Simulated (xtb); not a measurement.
## Geometry relaxation, with input and output: CH9BrSi3 (part 1 of 4)

System: CH9BrSi3.
Method: GFN1-xTB (xtb 6.7.1).

The geometry comes from this level: GFN2-xTB.

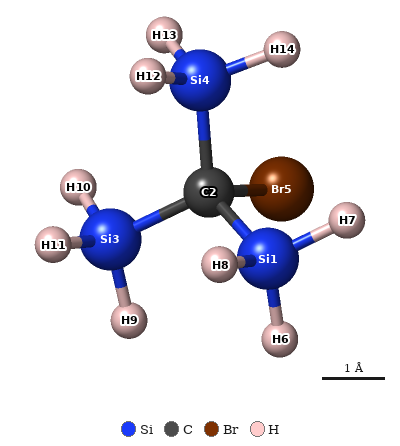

The structure as given in the input (ball-and-stick view, seen at a tilt; atoms are numbered from 1 in the order of the input). Bond lengths as drawn: Br–C 2.01 Å, C–Si 1.90 Å and H–Si 1.46 Å.

Summary

| quantity | value |
| --- | --- |
| outcome | converged |
| electrons treated | 32 |
| total energy | −16.433098 hartree |
| dispersion energy | −0.007391 hartree |
| basis functions | 62 |
| HOMO | −11.81 eV |
| LUMO | −7.85 eV |
| zero-point energy | 0.079507 hartree |
| dipole moment | 0.22 D |
| wavenumbers, lowest and highest | 88 and 2216 cm⁻¹ |
| hardware | 1 thread of Intel Xeon @ 2.50GHz (Skylake/Cascade Lake), 192 GiB of memory available, shared host |
| wall time | 4.2 s |
| peak memory | 0.07 GiB |

Input (mol.xyz)
```
14
CH9BrSi3
Si    -1.77289000     0.51002000     0.21072000
C      0.07824000     0.25260000    -0.15564000
Si     1.20931000     0.30961000     1.37538000
Si     0.45773000    -1.16194000    -1.37322000
Br     0.58843000     1.90373000    -1.18001000
H     -1.92538000     1.73430000     0.99478000
H     -2.48477000     0.63706000    -1.05942000
H     -2.24346000    -0.65579000     0.95997000
H      0.93845000     1.54610000     2.10644000
H      2.59994000     0.29056000     0.92457000
H      0.90660000    -0.86408000     2.19598000
H      0.11326000    -2.42215000    -0.71397000
H      1.88034000    -1.11658000    -1.70730000
H     -0.34580000    -0.96345000    -2.57829000
```

Launch command:
```bash
xtb mol.xyz --gfn 1 --ohess vtight > out.txt 2> xtb.err
```

The program's output
```
* xtb version 6.7.1
   ID    Z sym.   atoms
    1   14 Si     1, 3, 4
    2    6 C      2
    3   35 Br     5
    4    1 H      6-14

           -------------------------------------------------
          |                Calculation Setup                |
           -------------------------------------------------

          program call               : xtb mol.xyz --gfn 1 --ohess vtight
          coordinate file            : mol.xyz
          omp threads                :                     1

           -------------------------------------------------
          |                 G F N 1 - x T B                 |
           -------------------------------------------------

      * Hamiltonian:
        H0-scaling (s, p, d)           1.850000    2.250000    2.000000
        zeta-weighting                 0.000000
      * Dispersion:
        s8                             2.400000
        a1                             0.630000
        a2                             5.000000
        s9                             0.000000
      * Repulsion:
        kExp                           1.500000
        rExp                           1.000000
      * Coulomb:
        alpha                          2.000000
        third order                    atomic
        anisotropic                    false
      * Halogen bond correction:
        rad-scale                      1.300000
        damping                        0.440000

          ...................................................
          :                      SETUP                      :
          :.................................................:
          :  # basis functions                  62          :
          :  # atomic orbitals                  58          :
          :  # shells                           32          :
          :  # electrons                        32          :
          :  # halogen bonds                     0          :
          :  max. iterations                   250          :
          :  Hamiltonian                  GFN1-xTB          :
          :  restarted?                      false          :
          :  GBSA solvation                  false          :
          :  PC potential                    false          :
          :  electronic temp.          300.0000000     K    :
          :  accuracy                    1.0000000          :
          :  -> integral cutoff          0.2500000E+02      :
          :  -> integral neglect         0.1000000E-07      :
          :  -> SCF convergence          0.1000000E-05 Eh   :
          :  -> wf. convergence          0.2000000E-04 e    :
          :  Broyden damping             0.4000000          :
          :  net charge                          0          :
          :  unpaired electrons                  0          :
          ...................................................

 iter      E             dE          RMSdq      gap      omega  full diag
   1    -16.3957458 -0.163957E+02  0.644E+00    3.91       0.0  T
   2    -16.4821203 -0.863745E-01  0.329E+00    3.63       1.0  T
   3    -16.4629521  0.191682E-01  0.253E+00    4.28       1.0  T
   4    -16.5366012 -0.736491E-01  0.418E-01    4.27       1.0  T
   5    -16.5379792 -0.137806E-02  0.144E-01    4.24       1.0  T
   6    -16.5380379 -0.586127E-04  0.278E-02    4.25       1.0  T
   7    -16.5380423 -0.443330E-05  0.121E-02    4.26       2.2  T
   8    -16.5380432 -0.942454E-06  0.245E-03    4.26      10.9  T
   9    -16.5380433 -0.382392E-07  0.868E-04    4.26      30.8  T
  10    -16.5380433 -0.468140E-08  0.802E-05    4.26     333.3  T
  11    -16.5380433 -0.107320E-09  0.564E-06    4.26    4736.9  T

   *** convergence criteria satisfied after 11 iterations ***

         #    Occupation            Energy/Eh            Energy/eV
      -------------------------------------------------------------
         1        2.0000           -0.7343440             -19.9825
       ...           ...                  ...                  ...
        10        2.0000           -0.4701459             -12.7933
        11        2.0000           -0.4683097             -12.7434
        12        2.0000           -0.4662266             -12.6867
        13        2.0000           -0.4661848             -12.6855
        14        2.0000           -0.4648471             -12.6491
        15        2.0000           -0.4219001             -11.4805
        16        2.0000           -0.4218657             -11.4795 (HOMO)
        17                         -0.2653638              -7.2209 (LUMO)
        18                         -0.2098626              -5.7107
        19                         -0.2089794              -5.6866
        20                         -0.2088922              -5.6842
        21                         -0.1918356              -5.2201
       ...                                ...                  ...
        58                          1.7615446              47.9341
      -------------------------------------------------------------
                  HL-Gap            0.1565019 Eh            4.2586 eV
             Fermi-level           -0.3436148 Eh           -9.3502 eV

 SCC (total)                   0 d,  0 h,  0 min,  0.064 sec
 SCC setup                      ...        0 min,  0.000 sec (  0.370%)
 Dispersion                     ...        0 min,  0.000 sec (  0.139%)
 classical contributions        ...        0 min,  0.000 sec (  0.066%)
 integral evaluation            ...        0 min,  0.036 sec ( 55.891%)
 iterations                     ...        0 min,  0.011 sec ( 17.439%)
 molecular gradient             ...        0 min,  0.016 sec ( 25.529%)
 printout                       ...        0 min,  0.000 sec (  0.530%)

         :::::::::::::::::::::::::::::::::::::::::::::::::::::
         ::                     SUMMARY                     ::
         :::::::::::::::::::::::::::::::::::::::::::::::::::::
         :: total energy             -16.427143043630 Eh    ::
         :: gradient norm              0.023824568480 Eh/a0 ::
         :: HOMO-LUMO gap              4.258632299438 eV    ::
         ::.................................................::
         :: SCC energy               -16.538043271525 Eh    ::
         :: -> electrostatic           0.008280232726 Eh    ::
         :: repulsion energy           0.118375110920 Eh    ::
         :: dispersion energy         -0.007474883025 Eh    ::
         :: halogen bond corr.         0.000000000000 Eh    ::
         :: add. restraining           0.000000000000 Eh    ::
         :: total charge               0.000000000000 e     ::
         :::::::::::::::::::::::::::::::::::::::::::::::::::::

      -----------------------------------------------------------
     |                   =====================                   |
     |                        A N C O P T                        |
     |                   =====================                   |
     |               Approximate Normal Coordinate               |
     |                Rational Function Optimizer                |
      -----------------------------------------------------------
      -----------------------------------------------------------
     |                   =====================                   |
     |                        A N C O P T                        |
     |                   =====================                   |
     |               Approximate Normal Coordinate               |
     |                Rational Function Optimizer                |
      -----------------------------------------------------------

          ...................................................
          :                      SETUP                      :
          :.................................................:
          :   optimization level         verytight          :
          :   max. optcycles                   280          :
          :   ANC micro-cycles                  20          :
          :   degrees of freedom                36          :
          :.................................................:
          :   RF solver                   davidson          :
          :   write xtbopt.log                true          :
          :   linear?                        false          :
          :   energy convergence         0.1000000E-06 Eh   :
          :   grad. convergence          0.2000000E-03 Eh/α :
          :   maxmium RF displ.          1.0000000          :
          :   Hlow (freq-cutoff)         0.1000000E-01      :
          :   Hmax (freq-cutoff)         5.0000000          :
          :   S6 in model hess.         20.0000000          :
          ...................................................

generating ANC from exact Hessian ...
Using Lindh-Hessian (1995)
 Shifting diagonal of input Hessian by    9.6819713484110111E-003
 Lowest  eigenvalues of input Hessian
    0.000000    0.000000    0.000000    0.000000    0.000000    0.000000
    0.010000    0.010180    0.010181    0.011522    0.011524    0.011915
    0.015563    0.015565    0.022025    0.022032    0.022112    0.022154
 Highest eigenvalues
    0.608674    0.611383    0.611462    0.614629    0.749431    0.750134

........................................................................
.............................. CYCLE    1 ..............................
........................................................................

 iter      E             dE          RMSdq      gap      omega  full diag
   1    -16.5380433 -0.165380E+02  0.143E-06    4.26       0.0  T
   2    -16.5380433  0.248690E-13  0.425E-07    4.26   62878.8  T
   3    -16.5380433 -0.248690E-13  0.323E-07    4.26   82852.6  T
     SCC iter.                  ...        0 min,  0.003 sec
     gradient                   ...        0 min,  0.022 sec
 * total energy  :   -16.4271430 Eh     change       -0.5151435E-12 Eh
   gradient norm :     0.0238246 Eh/α   predicted     0.0000000E+00 (-100.00%)
   displ. norm   :     0.3812526 α      lambda       -0.4608007E-02
   maximum displ.:     0.2689792 α      in ANC's #6, #11, #21, ...

........................................................................
.............................. CYCLE    2 ..............................
........................................................................

 iter      E             dE          RMSdq      gap      omega  full diag
   1    -16.5452910 -0.165453E+02  0.118E-01    4.27       0.0  T
   2    -16.5454633 -0.172307E-03  0.632E-02    4.21       1.0  T
   3    -16.5455215 -0.581798E-04  0.287E-02    4.23       1.0  T
   4    -16.5455302 -0.871774E-05  0.146E-02    4.23       1.8  T
   5    -16.5455305 -0.261955E-06  0.186E-03    4.23      14.3  T
   6    -16.5455305 -0.156285E-07  0.148E-04    4.23     180.8  T
   7    -16.5455305 -0.153353E-09  0.138E-05    4.23    1931.6  T
     SCC iter.                  ...        0 min,  0.008 sec
     gradient                   ...        0 min,  0.026 sec
 * total energy  :   -16.4302389 Eh     change       -0.3095816E-02 Eh
   gradient norm :     0.0116578 Eh/α   predicted    -0.2638899E-02 ( -14.76%)
   displ. norm   :     0.4131205 α      lambda       -0.2160087E-02
   maximum displ.:     0.4054206 α      in ANC's #6, #11, #27, ...

........................................................................
.............................. CYCLE    3 ..............................
........................................................................

 iter      E             dE          RMSdq      gap      omega  full diag
   1    -16.5479305 -0.165479E+02  0.107E-01    4.15       0.0  T
   2    -16.5480431 -0.112619E-03  0.754E-02    4.09       1.0  T
   3    -16.5481245 -0.813567E-04  0.302E-02    4.12       1.0  T
   4    -16.5481280 -0.350177E-05  0.139E-02    4.11       1.9  T
   5    -16.5481283 -0.295334E-06  0.124E-03    4.11      21.6  T
   6    -16.5481283 -0.351460E-08  0.226E-04    4.11     118.3  T
   7    -16.5481283 -0.112347E-09  0.198E-05    4.11    1348.2  T
   8    -16.5481283 -0.197886E-11  0.427E-06    4.11    6264.6  T
     SCC iter.                  ...        0 min,  0.009 sec
     gradient                   ...        0 min,  0.052 sec
 * total energy  :   -16.4318814 Eh     change       -0.1642535E-02 Eh
   gradient norm :     0.0065418 Eh/α   predicted    -0.1264377E-02 ( -23.02%)
   displ. norm   :     0.3273580 α      lambda       -0.1088182E-02
   maximum displ.:     0.3172631 α      in ANC's #6, #11, #21, ...

........................................................................
.............................. CYCLE    4 ..............................
........................................................................

 iter      E             dE          RMSdq      gap      omega  full diag
   1    -16.5475676 -0.165476E+02  0.841E-02    4.05       0.0  T
   2    -16.5476310 -0.633499E-04  0.677E-02    4.01       1.0  T
   3    -16.5477086 -0.776870E-04  0.240E-02    4.03       1.1  T
   4    -16.5477091 -0.475545E-06  0.909E-03    4.03       2.9  T
   5    -16.5477092 -0.121564E-06  0.173E-03    4.03      15.4  T
   6    -16.5477092 -0.334699E-08  0.897E-05    4.03     297.8  T
   7    -16.5477092 -0.843414E-10  0.557E-06    4.03    4798.3  T
     SCC iter.                  ...        0 min,  0.008 sec
     gradient                   ...        0 min,  0.026 sec
 * total energy  :   -16.4327075 Eh     change       -0.8261087E-03 Eh
   gradient norm :     0.0060550 Eh/α   predicted    -0.6024009E-03 ( -27.08%)
   displ. norm   :     0.2433949 α      lambda       -0.5091946E-03
   maximum displ.:     0.2285277 α      in ANC's #6, #11, #15, ...

........................................................................
.............................. CYCLE    5 ..............................
........................................................................

 iter      E             dE          RMSdq      gap      omega  full diag
   1    -16.5471907 -0.165472E+02  0.558E-02    3.99       0.0  T
   2    -16.5472225 -0.318863E-04  0.424E-02    3.96       1.0  T
   3    -16.5472575 -0.349305E-04  0.137E-02    3.97       2.0  T
   4    -16.5472580 -0.527520E-06  0.630E-03    3.97       4.2  T
   5    -16.5472581 -0.536914E-07  0.136E-03    3.97      19.7  T
   6    -16.5472581 -0.381915E-08  0.153E-04    3.97     174.8  T
   7    -16.5472581 -0.698854E-10  0.176E-05    3.97    1518.5  T
     SCC iter.                  ...        0 min,  0.009 sec
     gradient                   ...        0 min,  0.027 sec
 * total energy  :   -16.4330339 Eh     change       -0.3263514E-03 Eh
   gradient norm :     0.0042134 Eh/α   predicted    -0.2696829E-03 ( -17.36%)
   displ. norm   :     0.1044354 α      lambda       -0.1002439E-03
   maximum displ.:     0.0954092 α      in ANC's #6, #11, #21, ...

........................................................................
.............................. CYCLE    6 ..............................
........................................................................

 iter      E             dE          RMSdq      gap      omega  full diag
   1    -16.5476041 -0.165476E+02  0.292E-02    3.97       0.0  T
   2    -16.5476119 -0.777751E-05  0.243E-02    3.95       1.1  T
   3    -16.5476255 -0.135924E-04  0.597E-03    3.96       4.5  T
   4    -16.5476255 -0.208900E-07  0.250E-03    3.96      10.7  T
   5    -16.5476255 -0.762647E-08  0.438E-04    3.96      61.0  T
   6    -16.5476255 -0.627818E-09  0.459E-05    3.96     582.8  T
   7    -16.5476255 -0.357403E-11  0.869E-06    3.96    3075.4  T
     SCC iter.                  ...        0 min,  0.009 sec
     gradient                   ...        0 min,  0.047 sec
 * total energy  :   -16.4330883 Eh     change       -0.5440541E-04 Eh
   gradient norm :     0.0017197 Eh/α   predicted    -0.5066751E-04 (  -6.87%)
   displ. norm   :     0.0293673 α      lambda       -0.1710204E-04
   maximum displ.:     0.0180938 α      in ANC's #15, #6, #21, ...
```
